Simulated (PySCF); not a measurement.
# 3-methylthiophene: a tour of settings, part 2 of 2

PySCF 2.14.0. Atoms count from 0.

## 4. Ultraviolet spectrum: PBE0/6-311G**

The job: settings as JSON, then the geometry in Å.

```
{"job": {"kind": "uv", "xc": "PBE0", "basis": "6-311G**", "nstates": 12, "ntriplets": 0, "tda": true, "scf": {"aux": "def2-universal-jkfit"}}, "charge": 0, "multiplicity": 1}
C     -1.714659     0.215386     0.116123
C     -0.260020    -0.109199     0.032633
C      0.749959     0.870270    -0.171083
C      1.997030     0.343805    -0.211785
S      1.983757    -1.363048    -0.001008
C      0.268450    -1.356023     0.140546
H     -2.301883    -0.685999     0.270890
H     -2.046719     0.698122    -0.802411
H     -1.899987     0.901419     0.941973
H      0.540477     1.919394    -0.282010
H      2.931726     0.848634    -0.353541
H     -0.246932    -2.283446     0.293647
```

Method: TDA PBE0/6-311G**, vertical, gas phase, core orbitals frozen in the response.

The log of the run:

```text
final grid: 100024 points
cycle   1  E = -591.9668472680  dE =  1.010e+00  |g| = 3.815e-01  |ddm| = 3.012e+00
cycle   2  E = -591.9420972755  dE =  2.475e-02  |g| = 4.712e-01  |ddm| = 7.337e-01
cycle   3  E = -591.9996064353  dE = -5.751e-02  |g| = 1.042e-01  |ddm| = 5.611e-01
cycle   4  E = -592.0024487483  dE = -2.842e-03  |g| = 3.663e-02  |ddm| = 1.363e-01
cycle   5  E = -592.0027576426  dE = -3.089e-04  |g| = 8.792e-03  |ddm| = 3.079e-02
cycle   6  E = -592.0027762052  dE = -1.856e-05  |g| = 2.759e-03  |ddm| = 1.081e-02
cycle   7  E = -592.0027777729  dE = -1.568e-06  |g| = 3.894e-04  |ddm| = 2.124e-03
cycle   8  E = -592.0027778022  dE = -2.928e-08  |g| = 1.891e-04  |ddm| = 4.797e-04
cycle   9  E = -592.0027778104  dE = -8.244e-09  |g| = 7.042e-05  |ddm| = 2.177e-04
cycle  10  E = -592.0027778117  dE = -1.281e-09  |g| = 1.809e-05  |ddm| = 7.926e-05
cycle  11  E = -592.0027778118  dE = -8.527e-11  |g| = 3.795e-06  |ddm| = 2.046e-05
converged SCF energy = -592.0027778118

Static polarisability (au): isotropic 65.253, principal 36.939 70.710 88.109

Singlet excitations
state   eV       nm        f      main configurations
  1   6.0498    204.9   0.10183   H->L 0.45, H-1->L 0.35, H->L+2 0.12
  2   6.0802    203.9   0.00142   H->L+1 0.96
  3   6.3285    195.9   0.00063   H-1->L+1 0.95
  4   6.3923    194.0   0.10048   H->L 0.44, H-1->L 0.43
  5   7.1842    172.6   0.00242   H->L+3 0.96
  6   7.5060    165.2   0.00097   H->L+4 0.85, H-1->L+3 0.09
  7   7.6080    163.0   0.00028   H-1->L+3 0.83, H->L+4 0.09
  8   7.7762    159.4   0.22289   H-1->L+2 0.55, H->L+2 0.33
  9   7.8444    158.1   0.00270   H-1->L+4 0.47, H-2->L 0.44
 10   7.9919    155.1   0.01980   H->L+5 0.86, H-2->L 0.09
 11   8.0261    154.5   0.36702   H->L+2 0.38, H-1->L+2 0.33, H-1->L 0.09
 12   8.0595    153.8   0.00004   H-1->L+4 0.38, H-2->L 0.31, H->L+6 0.21
```

Wall time 17 s (1 thread of Arm Neoverse V1, shared host); peak memory 0.61 GiB.

The orbitals next to the gap, with their largest atomic shares:

```
orbital      eV                      atoms
 HOMO−3  -10.28  C0 21 %, C2 18 %, C1 18 %
 HOMO−2   -9.60   S4 59 %, C5 10 %, C1 7 %
 HOMO−1   -7.00   S4 43 %, C2 33 %, C1 9 %
   HOMO   -6.64  C5 34 %, C3 27 %, C1 22 %
   LUMO   -0.09  C3 29 %, C5 25 %, S4 19 %
 LUMO+1    0.89  S4 56 %, C5 13 %, C3 12 %
 LUMO+2    1.68  C1 28 %, C2 25 %, C5 12 %
```

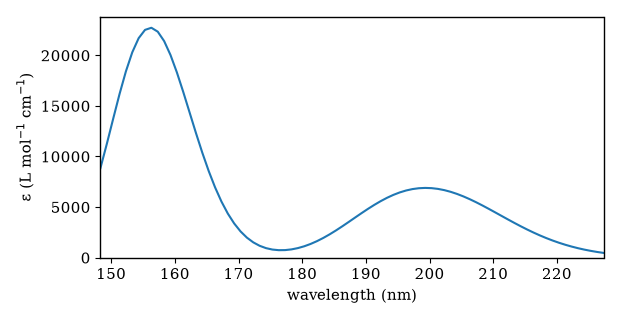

Absorption spectrum: each of the 12 states is a Gaussian band of 0.4 eV half-width at 1/e. Beyond the last state computed it falls off for lack of states.

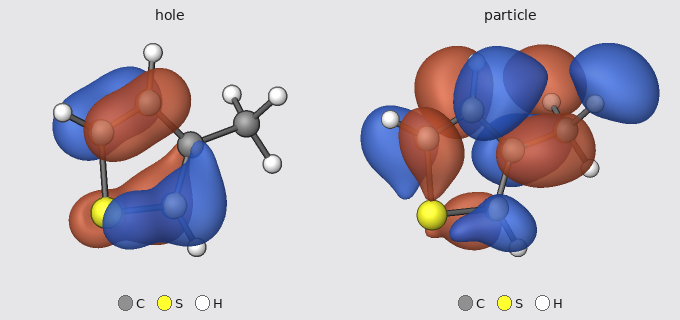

Leading natural transition orbitals of singlet state 11: the electron leaves the hole (left) for the particle orbital (right).

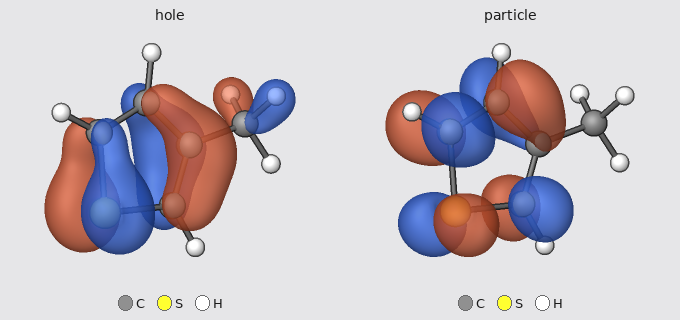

Leading natural transition orbitals of singlet state 1: the electron leaves the hole (left) for the particle orbital (right).

Ground-state properties from the same run:

```
           property  computed
  dipole moment (D)      0.96
polarisability (Å³)      9.67
 HOMO–LUMO gap (eV)      6.55
      −ε(HOMO) (eV)      6.64
```

The fields below are evaluated on a grid from the run's orbitals.

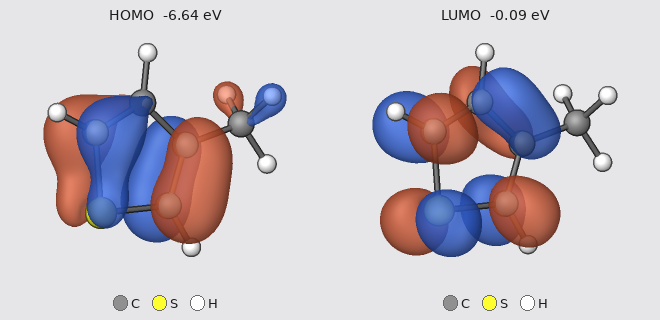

PBE0/6-311G** orbitals near the gap, drawn at the value that encloses 70 % of each; the two colours are the two signs.

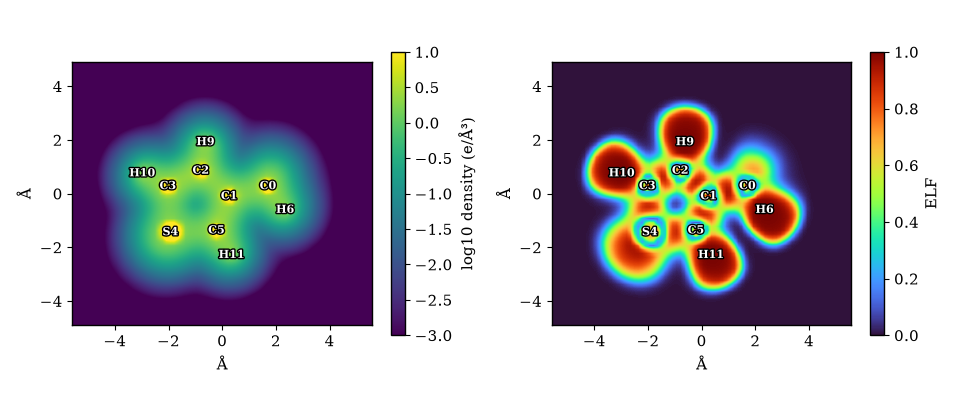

Density (left) and ELF (right) in a plane through or near 10 of the atoms.

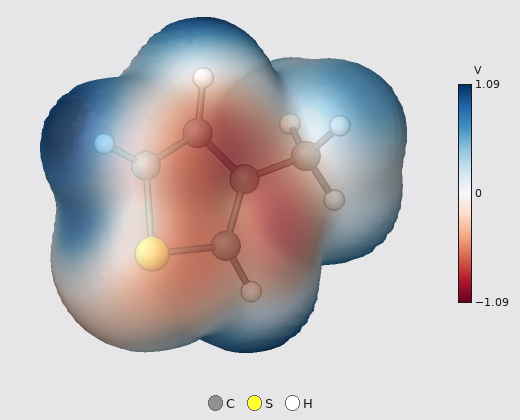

Electrostatic potential on the surface of density 0.002 e/bohr³; red is low, blue high. It runs from -0.75 V near C2 to 1.09 V near H10.

## 5. TDDFT and polarisability: B97-2/def2-SVPD

The job, as its differences from that of step 4:

```diff
@@ -1,2 +1,2 @@
-{"job": {"kind": "uv", "xc": "PBE0", "basis": "6-311G**", "nstates": 12, "ntriplets": 0, "tda": true, "scf": {"aux": "def2-universal-jkfit"}}, "charge": 0, "multiplicity": 1}
+{"job": {"kind": "uv", "xc": "B97-2", "basis": "def2-SVPD", "nstates": 3, "ntriplets": 0, "tda": false, "max_iter": 1, "scf": {"max_cycle": 87}}, "charge": 0, "multiplicity": 1}
 C     -1.714659     0.215386     0.116123
```

With the program's defaults for keys left out, this is: TDDFT B97-2/def2-SVPD, vertical, gas phase, core orbitals frozen in the response.

The log of the run:

```text
final grid: 100024 points
cycle   1  E = -592.0019268407  dE =  9.194e-01  |g| = 3.453e-01  |ddm| = 6.666e+00
cycle   2  E = -591.9707653135  dE =  3.116e-02  |g| = 4.753e-01  |ddm| = 1.822e+00
cycle   3  E = -592.0336441133  dE = -6.288e-02  |g| = 9.655e-02  |ddm| = 1.326e+00
cycle   4  E = -592.0363184769  dE = -2.674e-03  |g| = 2.489e-02  |ddm| = 2.589e-01
cycle   5  E = -592.0364561512  dE = -1.377e-04  |g| = 9.693e-03  |ddm| = 7.961e-02
cycle   6  E = -592.0364804257  dE = -2.427e-05  |g| = 2.234e-03  |ddm| = 2.335e-02
cycle   7  E = -592.0364816694  dE = -1.244e-06  |g| = 2.545e-04  |ddm| = 5.358e-03
cycle   8  E = -592.0364816778  dE = -8.384e-09  |g| = 1.860e-04  |ddm| = 8.783e-04
cycle   9  E = -592.0364816870  dE = -9.283e-09  |g| = 5.171e-05  |ddm| = 4.435e-04
cycle  10  E = -592.0364816878  dE = -7.576e-10  |g| = 1.196e-05  |ddm| = 1.419e-04
converged SCF energy = -592.0364816878

Static polarisability (au): isotropic 74.119, principal 50.948 76.955 94.453

Singlet excitations
state   eV       nm        f      main configurations
  1   5.9930    206.9   0.00029   H->L+1 0.97
  2   6.2180    199.4   0.09297   H-1->L 0.46, H->L 0.26, H->L+4 0.23
  3   6.2686    197.8   0.00105   H-1->L+1 0.95
```

Run time: 13 s. Hardware: 1 thread of Arm Neoverse V1, shared host; peak memory 0.78 GiB.

Diagnosis: The SCF converged, but the response equations did not within 1 iteration. Cure: allow more iterations. Numbers from the part that failed are no properties of the molecule.

## 6. NMR shieldings: PBE0/cc-pVDZ

The job, as its differences from that of step 5:

```diff
@@ -1,2 +1,2 @@
-{"job": {"kind": "uv", "xc": "B97-2", "basis": "def2-SVPD", "nstates": 3, "ntriplets": 0, "tda": false, "max_iter": 1, "scf": {"max_cycle": 87}}, "charge": 0, "multiplicity": 1}
+{"job": {"kind": "nmr", "xc": "PBE0", "basis": "cc-pVDZ", "pop": false, "scf": {"conv": 1e-07, "guess": "huckel"}}, "charge": 0, "multiplicity": 1}
 C     -1.714659     0.215386     0.116123
```

Level: GIAO PBE0/cc-pVDZ NMR shielding, non-relativistic, gas phase.

The log of the run:

```text
final grid: 100024 points
cycle   1  E = -589.2850876394  dE =  4.127e-02  |g| = 3.021e+00  |ddm| = 9.843e+00
cycle   2  E = -578.6495460985  dE =  1.064e+01  |g| = 6.187e+00  |ddm| = 3.863e+01
cycle   3  E = -591.3494123854  dE = -1.270e+01  |g| = 1.463e+00  |ddm| = 3.757e+01
cycle   4  E = -591.6413257868  dE = -2.919e-01  |g| = 1.069e+00  |ddm| = 3.610e+00
cycle   5  E = -591.9602728310  dE = -3.189e-01  |g| = 1.345e-01  |ddm| = 1.489e+00
cycle   6  E = -591.9648791251  dE = -4.606e-03  |g| = 6.587e-02  |ddm| = 3.036e-01
cycle   7  E = -591.9659264666  dE = -1.047e-03  |g| = 1.301e-02  |ddm| = 1.219e-01
cycle   8  E = -591.9659634259  dE = -3.696e-05  |g| = 4.736e-03  |ddm| = 2.400e-02
cycle   9  E = -591.9659687917  dE = -5.366e-06  |g| = 1.656e-03  |ddm| = 9.506e-03
cycle  10  E = -591.9659694668  dE = -6.751e-07  |g| = 6.207e-04  |ddm| = 3.315e-03
cycle  11  E = -591.9659695778  dE = -1.110e-07  |g| = 9.433e-05  |ddm| = 1.187e-03
cycle  12  E = -591.9659695801  dE = -2.341e-09  |g| = 3.939e-05  |ddm| = 2.400e-04
converged SCF energy = -591.9659695801

GIAO shielding tensors (ppm)
atom      isotropic    diamagn.    paramagn.     s11        s22        s33       span
  0 C      181.180     248.554     -67.374    171.337    172.035    200.168     28.831
  1 C       63.051     250.286    -187.235     -9.334     41.532    156.955    166.289
  2 C       73.290     252.234    -178.944     -2.270     63.607    158.534    160.804
  3 C       69.628     256.938    -187.310    -15.220     66.393    157.712    172.931
  4 S      359.863    1059.295    -699.432    242.554    382.674    454.361    211.806
  5 C       75.177     257.321    -182.144     -4.466     80.063    149.934    154.400
  6 H       29.557      29.852      -0.295     24.402     29.498     34.770     10.368
  7 H       29.355      29.486      -0.130     24.914     27.690     35.463     10.549
  8 H       29.357      29.487      -0.130     24.936     27.663     35.471     10.536
  9 H       24.842      32.275      -7.433     21.891     24.935     27.698      5.807
 10 H       24.643      30.810      -6.167     21.845     24.746     27.339      5.494
 11 H       24.991      32.728      -7.737     21.889     25.482     27.602      5.713
```

It took 15 s on 1 thread of Arm Neoverse V1, shared host; peak memory 0.6 GiB.

Shifts follow as δ = σ(reference) − σ, with reference shieldings (ppm) from runs at the same level and on the same kind of geometry: 1H TMS 31.75, 13C TMS 199.1. The references are single molecules in the gas phase. Atoms listed in one row are averaged.

```
     atoms                                         environment  σ (ppm)  δ (ppm)
        C1                         substituted aromatic carbon     63.1    136.1
        C3                 aromatic CH next to the ring sulfur     69.6    129.5
        C2                                         aromatic CH     73.3    125.8
        C5                 aromatic CH next to the ring sulfur     75.2    123.9
        C0                   methyl carbon on an aromatic ring    181.2     17.9
       H10  hydrogen on an aromatic CH next to the ring sulfur    24.64     7.10
        H9                          hydrogen on an aromatic CH    24.84     6.91
       H11  hydrogen on an aromatic CH next to the ring sulfur    24.99     6.76
H6, H7, H8     hydrogen on a methyl carbon on an aromatic ring    29.42     2.32
        S4                                aromatic ring sulfur      360        –
```

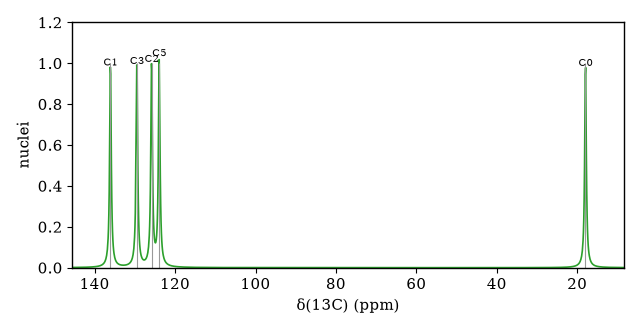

13C lines at the computed shifts, without couplings. Lines are broadened to a width of 0.47 ppm (Lorentzian).

Ring of atoms C1, C2, C3, S4, C5: NICS(0) -12.8, NICS(1) -11.1, NICS(1)zz -26.7 ppm (means of both faces).

## 7. Run by run: spin-spin couplings

Couplings (Hz), each a mean over the pairs like the one named, with basis size and wall time:

```
          run  C3–H10  C5–H11  C2–H9  C0–H6  C1–C5  C2–C3  C1–C2  functions   time
PBE0/6-311G**   169.8   168.6  149.4  117.0   74.2   72.6   58.7        152   16 s
    PBE0/MINI   101.5   101.0   95.6   72.7   41.1   39.3   34.6         40  3.1 s
```

## 8. Results

The summary covers parts 1 to 2.

| quantity | value |
| --- | --- |
| largest coupling of the table (PBE0/6-311G**) | 1J(C,H) C3–H10, 169.8 Hz |
| lowest singlet (PBE0/6-311G**) | 6.05 eV (205 nm), f = 0.102 |
| brightest single state of those computed | state 11, 8.03 eV, f = 0.367 |
| surface potential, least and greatest | -0.75 V and 1.09 V |
| 13C shifts against TMS (PBE0/cc-pVDZ) | 136.1, 129.5, 125.8, 123.9, 17.9 ppm |
| 1H shifts against TMS (PBE0/cc-pVDZ, means over atoms taken as alike) | 7.10, 6.91, 6.76, 2.32 ppm |
| shieldings of S (PBE0/cc-pVDZ) | S4 359.9 ppm |
| range of J(C3,H10), mean over like pairs | 101.5 to 169.8 Hz |
| property runs in this session | 5, of which 1 failed and 1 gave unsound results |

In words: Single values in the summary come from the first run of each kind that ended normally (PBE0/6-311G**; PBE0/6-311G**; PBE0/cc-pVDZ), which need not be the best level. In the run at PBE0/6-311G**, the largest coupling of the table is C3–H10, 169.8 Hz, of which the Fermi-contact term gives 168.8 Hz. The lowest singlet, at 6.05 eV, is HOMO→LUMO 0.45, HOMO−1→LUMO 0.35 and is bright; of the 12 states computed, the strongest absorption comes from state 11 at 8.03 eV. States above −ε(HOMO) lie where TDDFT describes them poorly and they hang on the basis; the brightest is among them. The basis of PBE0/6-311G** has no diffuse functions, so Rydberg states are missing and the high states are unreliable. At PBE0/cc-pVDZ: The largest span, 212 ppm, is at S4, where the paramagnetic term is -699 ppm. NICS(1)zz of -27 ppm above the planar ring from C1 marks a diatropic (aromatic) ring current. The coupling C3–H10, as a mean over pairs of its kind, runs from 101.5 Hz (PBE0/MINI) to 169.8 Hz (PBE0/6-311G**). Couplings from bases without tight functions are rough.
